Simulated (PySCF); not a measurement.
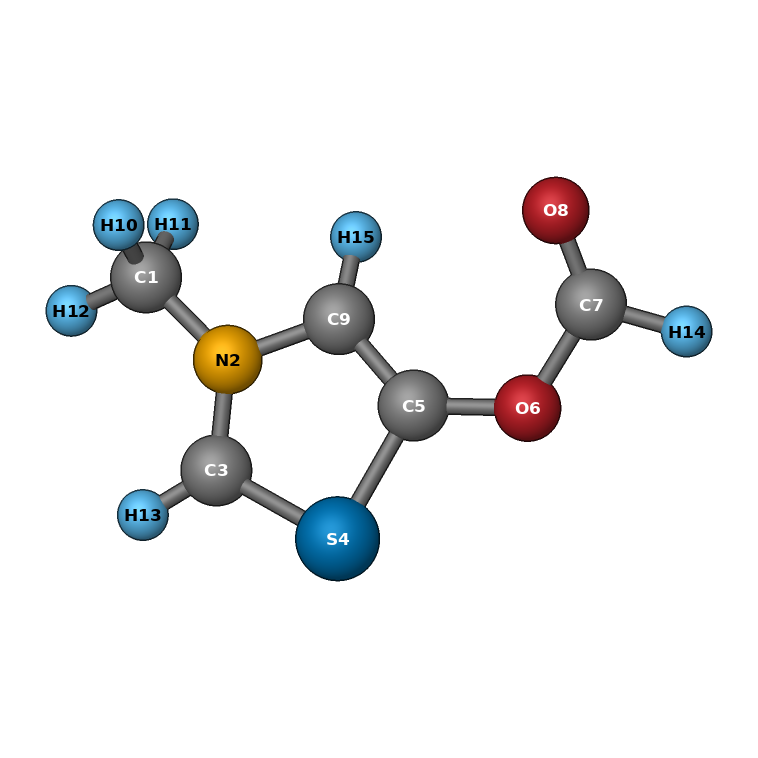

State: charge +1, singlet. Geometry: a frame of a GFN2-xTB molecular-dynamics simulation, not a minimum. Properties computed with GIAO PBE0/pcSseg-1 NMR shielding, non-relativistic, gas phase (PySCF 2.14.0). Principal shieldings σ11 ≤ σ22 ≤ σ33, span Ω = σ33 − σ11, skew κ = 3(σiso − σ22)/Ω.

Give the shielding tensors of the N atoms.

```
atom    σ11  σ22    σ33  σiso      Ω     κ
  N2  −69.2  6.6  188.3  41.9  257.4  0.41
```

Shieldings and span in ppm.

Run time: the PBE0/pcSseg-1 NMR shielding run behind this (15 atoms in its input) took 21 s on one thread (processor not recorded).
